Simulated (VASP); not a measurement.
# SrO in VASP: how settings move the PBE single point

Aim: see what changed inputs do to the PBE single point of SrO built on the rocksalt prototype, under +5.0 % strain along [111] alone.

The runs shown are made with VASP 6.6.1. PAW datasets, plane waves. Spin-unpolarised throughout; all numbers are computed.

**1. The system as given**

The cell comes from an earlier relaxation with r2SCAN in another program, then strained, with the atoms relaxed again.

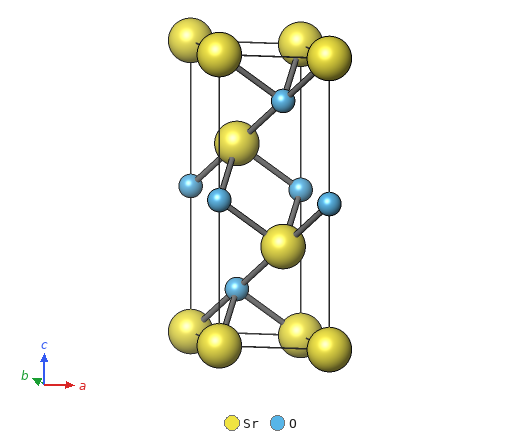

View slightly off an axis; strontium yellow, oxygen blue. The conventional cell is drawn.

Coordinates:

```
CELL_PARAMETERS angstrom
0.08600 2.66589 2.66589
2.66589 0.08600 2.66589
2.66589 2.66589 0.08600
ATOMIC_POSITIONS crystal
Sr 0.00000 0.00000 0.00000
O 0.50000 0.50000 0.50000
```

**2. Reference**

Contents of INCAR:

```
ENCUT = 520.000000
SIGMA = 0.020000
EDIFF = 1.00e-07
GGA = PE
PREC = Accurate
IBRION = -1
ISIF = 2
ISMEAR = -1
NBANDS = 15
NELM = 120
NSW = 0
LASPH = .TRUE.
LCHARG = .FALSE.
LWAVE = .FALSE.
LREAL = .FALSE.
```

Contents of KPOINTS:

```
KPOINTS created by Atomic Simulation Environment
0
Gamma
8 8 8
0 0 0
```

Contents of POSCAR:

```
Sr O
 1.0000000000000000
     0.0859964109000000    2.6658887381000000    2.6658887381000000
     2.6658887381000000    0.0859964109000000    2.6658887381000000
     2.6658887381000000    2.6658887381000000    0.0859964109000000
 Sr  O
   1   1
Cartesian
  0.0000000000000000  0.0000000000000000  0.0000000000000000
  2.7088869435500000  2.7088869435500000  2.7088869435500000
```

A file KPOINTS_OPT adds named points for the levels; it doesn't enter the self-consistent loop.

Potentials: the recommended PBE PAW datasets, 16 valence electrons.

Run with:

```console
$ mpirun -np 1 vasp_std
```

The closing lines of the self-consistent loop in OSZICAR:

```text
DAV:  13    -0.120305094301E+02    0.34720E-06   -0.11393E-06  2258   0.100E-02    0.345E-03
DAV:  14    -0.120305093047E+02    0.12541E-06   -0.20196E-07  2544   0.335E-03    0.211E-03
DAV:  15    -0.120305092912E+02    0.13483E-07   -0.85250E-09  1164   0.102E-03
   1 F= -.12030509E+02 E0= -.12030509E+02  d E =-.458376E-12
```

It took 42 s on 1 MPI rank of Intel Xeon Platinum 8488C, shared host; peak memory 0.2 GiB.

Values of the reference: energy (σ→0) -12.0305 eV, pressure -1.89 GPa, gap on the mesh 3.23 eV.

**3. Altered input 1**

Edit INCAR of step 2 so:

```diff
@@ -4,3 +4,2 @@
 GGA = PE
-PREC = Accurate
 IBRION = -1
@@ -15 +14,2 @@
 LREAL = .FALSE.
+PREC = Single
```

KPOINTS is that of step 2.

POSCAR is that of step 2.

Run with:

```console
$ mpirun -np 1 vasp_std
```

Printed to the terminal (iteration lines stand in OSZICAR):

```text
POSCAR found type information on POSCAR SrO
 POSCAR found :  2 types and       2 ions
 LDA part: xc-table for (Slater+PW92), standard interpolation
 POSCAR, INCAR and KPOINTS ok, starting setup
 FFT: planning ... GRIDC
 FFT: planning ... GRID_SOFT
 FFT: planning ... GRID
 WAVECAR not read
 entering main loop
```

OSZICAR:

```text
N       E                     dE             d eps       ncg     rms          rms(c)
DAV:   1     0.674754728090E+02    0.67475E+02   -0.83765E+03  1958   0.103E+03
DAV:   2    -0.109548533359E+02   -0.78430E+02   -0.71340E+02  2728   0.215E+02
DAV:   3    -0.141637152143E+02   -0.32089E+01   -0.31906E+01  2597   0.395E+01
DAV:   4    -0.142297695103E+02   -0.66054E-01   -0.66046E-01  2435   0.527E+00
DAV:   5    -0.142311259581E+02   -0.13564E-02   -0.13564E-02  2499   0.579E-01    0.148E+01
DAV:   6    -0.122023410800E+02    0.20288E+01   -0.69327E+00  1999   0.191E+01    0.173E+01
DAV:   7    -0.120409654163E+02    0.16138E+00   -0.34267E-01  2258   0.505E+00    0.101E+01
DAV:   8    -0.120293343870E+02    0.11631E-01   -0.12607E-01  2538   0.360E+00    0.359E-01
DAV:   9    -0.120301609102E+02   -0.82652E-03   -0.66232E-03  2337   0.530E-01    0.236E-01
DAV:  10    -0.120305962335E+02   -0.43532E-03   -0.44349E-04  2195   0.204E-01    0.948E-02
DAV:  11    -0.120307699689E+02   -0.17374E-03   -0.18675E-04  2139   0.101E-01    0.279E-02
DAV:  12    -0.120307907174E+02   -0.20749E-04   -0.28203E-05  2139   0.377E-02    0.172E-02
DAV:  13    -0.120307903705E+02    0.34690E-06   -0.11393E-06  2258   0.100E-02    0.344E-03
DAV:  14    -0.120307902451E+02    0.12541E-06   -0.20207E-07  2544   0.335E-03    0.211E-03
DAV:  15    -0.120307902317E+02    0.13370E-07   -0.85087E-09  1164   0.102E-03
   1 F= -.12030790E+02 E0= -.12030790E+02  d E =-.459137E-12
```

From OUTCAR:

```text
k-points           NKPTS =     65   k-points in BZ     NKDIM =     65   number of bands    NBANDS=     15

   NELECT =      16.0000    total number of electrons

   dimension x,y,z NGX =    28 NGY =   28 NGZ =   28
   dimension x,y,z NGXF=    28 NGYF=   28 NGZF=   28

  energy-cutoff  :      520.00
  volume of cell :       36.06
      direct lattice vectors                 reciprocal lattice vectors
     0.085996411  2.665888738  2.665888738    -0.196882832  0.190730244  0.190730244
     2.665888738  0.085996411  2.665888738     0.190730244 -0.196882832  0.190730244
     2.665888738  2.665888738  0.085996411     0.190730244  0.190730244 -0.196882832

 k-points in reciprocal lattice and weights: KPOINTS created by Atomic Simulation Env
   0.00000000  0.00000000  0.00000000       0.002
   0.12500000  0.00000000  0.00000000       0.012
   0.25000000  0.00000000  0.00000000       0.012
   0.37500000  0.00000000  0.00000000       0.012
   0.50000000  0.00000000  0.00000000       0.006
   0.12500000  0.12500000  0.00000000       0.012
   0.25000000  0.12500000  0.00000000       0.023
   0.37500000  0.12500000  0.00000000       0.023
[... 57 more k-points ...]

 E-fermi :   1.9037

 k-point     1 :       0.0000    0.0000    0.0000
  band No.  band energies     occupation
      1     -31.2259      2.00000
      2     -13.6142      2.00000
      3     -12.9254      2.00000
      4     -12.9107      2.00000
      5     -12.9107      2.00000
      6       1.3291      2.00000
      7       1.4448      2.00000
      8       1.4448      2.00000
      9       4.9458      0.00000
     10       7.1356      0.00000
     11       7.6301      0.00000
     12       7.6301      0.00000
     13       9.5335      0.00000
     14       9.5335      0.00000
     15      13.8269      0.00000

 k-point     2 :       0.1250    0.0000    0.0000
  band No.  band energies     occupation
      1     -31.2096      2.00000
      2     -13.9956      2.00000
      3     -12.9324      2.00000
      4     -12.9258      2.00000
      5     -12.5748      2.00000
      6       0.9858      2.00000
      7       1.1529      2.00000
      8       1.2727      2.00000
      9       5.6308      0.00000
     10       7.3429      0.00000
     11       7.5331      0.00000
     12       7.9389      0.00000
     13       9.8922      0.00000
     14       9.8948      0.00000
     15      14.8203      0.00000

 k-point     3 :       0.2500    0.0000    0.0000
  band No.  band energies     occupation
      1     -31.1699      2.00000
      2     -14.5305      2.00000
      3     -12.9618      2.00000
      4     -12.9533      2.00000
      5     -12.1457      2.00000
      6       0.1973      2.00000
      7       0.7331      2.00000
      8       0.8981      2.00000
      9       7.0791      0.00000
     10       7.3027      0.00000
     11       8.2901      0.00000
     12       8.7771      0.00000
     13      10.7932      0.00000
     14      10.8055      0.00000
     15      16.7053      0.00000

[... the tables of k-points 4 to 65 left out ...]

  Total       -0.4222779     -0.4222779     -0.4222779     -0.4312320     -0.4312320     -0.4312320
  in kB      -18.7622470    -18.7622470    -18.7622470    -19.1600907    -19.1600907    -19.1600907
  external PRESSURE =     -18.7622470 kB  Pullay stress =       0.0000000 kB

 POSITION                                       TOTAL-FORCE (eV/Angst)
 -----------------------------------------------------------------------------------
      0.00000      0.00000      0.00000         0.000000     -0.000000     -0.000000
      2.70889      2.70889      2.70889        -0.000000      0.000000      0.000000
 -----------------------------------------------------------------------------------
    total drift:                               -0.000000      0.000000     -0.000000

  FREE ENERGIE OF THE ION-ELECTRON SYSTEM (eV)
  ---------------------------------------------------
  free  energy   TOTEN  =       -12.0307902317 eV

  energy  without entropy=      -12.0307902317  energy(sigma->0) =      -12.03079023
```

It took 32 s on 1 MPI rank of Intel Xeon Platinum 8488C, shared host; peak memory 0.14 GiB.

Changed: PREC = Single. The run ends normally. Against the reference the energy moves by -0.1 meV/atom.

**4. Altered input 2**

Edit INCAR of step 2 so:

```diff
@@ -9,3 +9,2 @@
 NBANDS = 15
-NELM = 120
 NSW = 0
@@ -14,2 +13,5 @@
 LWAVE = .FALSE.
-LREAL = .FALSE.
+AMIX = 0.2
+ISYM = 1
+LREAL = Auto
+NELM = 79
```

KPOINTS is that of step 2.

POSCAR is that of step 2.

Run with:

```console
$ mpirun -np 1 vasp_std
```

Printed to the terminal (iteration lines stand in OSZICAR):

```text
POSCAR found type information on POSCAR SrO
 POSCAR found :  2 types and       2 ions
 -----------------------------------------------------------------------------
|                                                                             |
|                                                                             |
|     You have a (more or less) 'small supercell' and for smaller cells       |
|     it is recommended to use the reciprocal-space projection scheme!        |
|     The real-space optimization is not efficient for small cells and it     |
|     is also less accurate ...                                               |
|     Therefore, set LREAL=.FALSE. in the INCAR file.                         |
|                                                                             |
 -----------------------------------------------------------------------------

 LDA part: xc-table for (Slater+PW92), standard interpolation
 POSCAR, INCAR and KPOINTS ok, starting setup
 FFT: planning ... GRIDC
 FFT: planning ... GRID_SOFT
 FFT: planning ... GRID
 WAVECAR not read
 entering main loop
```

OSZICAR:

```text
N       E                     dE             d eps       ncg     rms          rms(c)
DAV:   1     0.674757647077E+02    0.67476E+02   -0.83765E+03  1958   0.103E+03
DAV:   2    -0.109551775457E+02   -0.78431E+02   -0.71340E+02  2728   0.215E+02
DAV:   3    -0.141640415627E+02   -0.32089E+01   -0.31906E+01  2597   0.395E+01
DAV:   4    -0.142300999892E+02   -0.66058E-01   -0.66050E-01  2435   0.527E+00
DAV:   5    -0.142314566305E+02   -0.13566E-02   -0.13566E-02  2499   0.579E-01    0.148E+01
DAV:   6    -0.124158877415E+02    0.18156E+01   -0.16871E+00  2027   0.956E+00    0.143E+01
DAV:   7    -0.120558463377E+02    0.36004E+00   -0.73240E-01  2293   0.693E+00    0.136E+01
DAV:   8    -0.121720108692E+02   -0.11616E+00   -0.56840E-01  1999   0.630E+00    0.418E+00
DAV:   9    -0.120275324782E+02    0.14448E+00   -0.30718E-01  2118   0.451E+00    0.390E-01
DAV:  10    -0.120298642494E+02   -0.23318E-02   -0.12705E-02  2363   0.845E-01    0.363E-01
DAV:  11    -0.120310978060E+02   -0.12336E-02   -0.10741E-03  2034   0.322E-01    0.946E-02
DAV:  12    -0.120310151484E+02    0.82658E-04   -0.16472E-04  2552   0.123E-01    0.727E-02
DAV:  13    -0.120310288416E+02   -0.13693E-04   -0.22345E-05  2111   0.332E-02    0.248E-02
DAV:  14    -0.120310371183E+02   -0.82767E-05   -0.14050E-05  2041   0.296E-02    0.163E-02
DAV:  15    -0.120310370808E+02    0.37473E-07   -0.66767E-07  2481   0.665E-03
   1 F= -.12031037E+02 E0= -.12031037E+02  d E =-.473367E-12
```

From OUTCAR:

```text
k-points           NKPTS =     65   k-points in BZ     NKDIM =     65   number of bands    NBANDS=     15

   NELECT =      16.0000    total number of electrons

   dimension x,y,z NGX =    28 NGY =   28 NGZ =   28
   dimension x,y,z NGXF=    56 NGYF=   56 NGZF=   56

  energy-cutoff  :      520.00
  volume of cell :       36.06
      direct lattice vectors                 reciprocal lattice vectors
     0.085996411  2.665888738  2.665888738    -0.196882832  0.190730244  0.190730244
     2.665888738  0.085996411  2.665888738     0.190730244 -0.196882832  0.190730244
     2.665888738  2.665888738  0.085996411     0.190730244  0.190730244 -0.196882832

 k-points in reciprocal lattice and weights: KPOINTS created by Atomic Simulation Env
   0.00000000  0.00000000  0.00000000       0.002
   0.12500000  0.00000000  0.00000000       0.012
   0.25000000  0.00000000  0.00000000       0.012
   0.37500000  0.00000000  0.00000000       0.012
   0.50000000  0.00000000  0.00000000       0.006
   0.12500000  0.12500000  0.00000000       0.012
   0.25000000  0.12500000  0.00000000       0.023
   0.37500000  0.12500000  0.00000000       0.023
[... 57 more k-points ...]

 E-fermi :   1.9030

 k-point     1 :       0.0000    0.0000    0.0000
  band No.  band energies     occupation
      1     -31.2259      2.00000
      2     -13.6145      2.00000
      3     -12.9255      2.00000
      4     -12.9108      2.00000
      5     -12.9108      2.00000
      6       1.3294      2.00000
      7       1.4447      2.00000
      8       1.4447      2.00000
      9       4.9453      0.00000
     10       7.1354      0.00000
     11       7.6299      0.00000
     12       7.6299      0.00000
     13       9.5334      0.00000
     14       9.5334      0.00000
     15      13.8255      0.00000

 k-point     2 :       0.1250    0.0000    0.0000
  band No.  band energies     occupation
      1     -31.2096      2.00000
      2     -13.9959      2.00000
      3     -12.9325      2.00000
      4     -12.9259      2.00000
      5     -12.5750      2.00000
      6       0.9857      2.00000
      7       1.1531      2.00000
      8       1.2726      2.00000
      9       5.6303      0.00000
     10       7.3426      0.00000
     11       7.5329      0.00000
     12       7.9387      0.00000
     13       9.8920      0.00000
     14       9.8946      0.00000
     15      14.8191      0.00000

 k-point     3 :       0.2500    0.0000    0.0000
  band No.  band energies     occupation
      1     -31.1699      2.00000
      2     -14.5308      2.00000
      3     -12.9619      2.00000
      4     -12.9534      2.00000
      5     -12.1459      2.00000
      6       0.1972      2.00000
      7       0.7333      2.00000
      8       0.8980      2.00000
      9       7.0786      0.00000
     10       7.3022      0.00000
     11       8.2900      0.00000
     12       8.7769      0.00000
     13      10.7931      0.00000
     14      10.8054      0.00000
     15      16.7044      0.00000

[... the tables of k-points 4 to 65 left out ...]

  Total       -0.4226931     -0.4226931     -0.4226931     -0.4312711     -0.4312711     -0.4312711
  in kB      -18.7806956    -18.7806956    -18.7806956    -19.1618264    -19.1618264    -19.1618264
  external PRESSURE =     -18.7806956 kB  Pullay stress =       0.0000000 kB

 POSITION                                       TOTAL-FORCE (eV/Angst)
 -----------------------------------------------------------------------------------
      0.00000      0.00000      0.00000         0.000000     -0.000000      0.000000
      2.70889      2.70889      2.70889        -0.000000      0.000000     -0.000000
 -----------------------------------------------------------------------------------
    total drift:                                0.000000      0.000000      0.000000

  FREE ENERGIE OF THE ION-ELECTRON SYSTEM (eV)
  ---------------------------------------------------
  free  energy   TOTEN  =       -12.0310370808 eV

  energy  without entropy=      -12.0310370808  energy(sigma->0) =      -12.03103708
```

Wall time 64 s (1 MPI rank of Intel Xeon Platinum 8488C, shared host); peak memory 0.16 GiB.

Changed: AMIX = 0.2, ISYM = 1, LREAL = Auto, NELM = 79. VASP runs to the end. Against the reference the energy moves by -0.3 meV/atom.

[end of part 1 of 2]
